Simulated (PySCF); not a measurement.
```xyz
21
charge 0, multiplicity 1
C     3.0431   -0.7879   -0.0707
O     1.6699   -0.6258    0.0812
C     1.1949    0.6044   -0.3820
C    -0.3049    0.6867   -0.1679
C    -0.6875    0.6617    1.3188
N    -2.1181    0.4302    1.3838
Si   -2.7284   -0.4726    0.0305
C    -1.0807   -0.4306   -0.8879
H     3.6168   -0.0237    0.4912
H     3.3538   -0.7283   -1.1333
H     3.3136   -1.7806    0.3162
H     1.4261    0.7268   -1.4613
H     1.7005    1.4388    0.1503
H    -0.6365    1.6582   -0.5754
H    -0.4163    1.6251    1.7877
H    -0.0943   -0.1250    1.8259
H    -2.5408    0.4833    2.3010
H    -3.1942   -1.8652    0.3447
H    -3.8698    0.2017   -0.6704
H    -1.1483   -0.2548   -1.9721
H    -0.5592   -1.3902   -0.7361
```

What structure does this define?

It has 21 atoms: 5 carbon, 13 hydrogen, 1 nitrogen, 1 oxygen and 1 silicon (C₅H₁₃NOSi). Its SMILES string is `COC[C@@H]1CN[SiH2]C1`. Independent rings (smallest set): 1 of 5 members. Among its groups: ether, Si–H bond, Si–N bond. This geometry has C1 symmetry. Coordination, clear cases only: 5 C tetrahedral; 1 O bent.

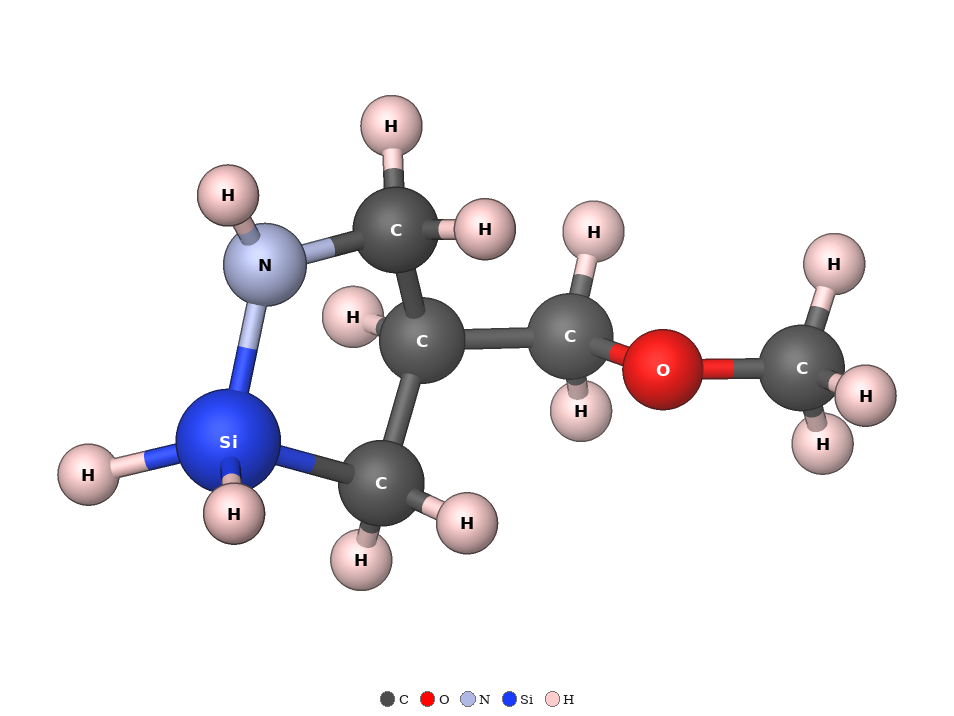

Figure drawn from computed geometries.

Timing: the TDDFT PBE0/def2-SVPD run behind this (21 atoms in its input) took 9.1 min (wall time) on one thread of AMD EPYC, with a peak memory of 1.1 GiB. The host was shared with other jobs.
